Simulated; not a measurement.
# Yb on the Na site in NaF: how the atoms around it move

Yb on the Na site in NaF, a crystal with space group Fm3̄m: charge state +1, in a supercell of 64 atoms. The atoms were relaxed with PBE+U.

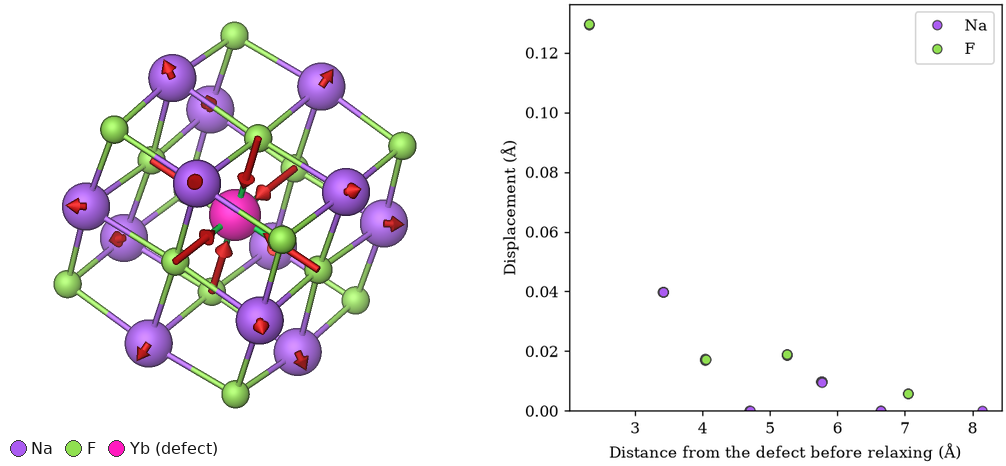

Left: the surroundings of the defect before relaxing, with arrows 12 times as long as the displacements. Right: how far each other atom moves.

The nearest neighbours of the Yb atom are six F. Their distance from it shrinks from 2.32 to 2.19 Å on average. The largest displacement of another atom is 0.13 Å; beyond 4.7 Å, half the shortest distance between a defect and its periodic image, no atom moves by more than 0.02 Å.

Measured cost: 3.4 min on 4 threads of Arm Neoverse V2, shared host (relaxation of atoms, from a saved state, PBE+U, spin-polarised, Na31YbF32, 64 atoms, charge +1, k-mesh 1×1×1, cutoff 420 eV). The earlier runs whose files it reads are not counted.
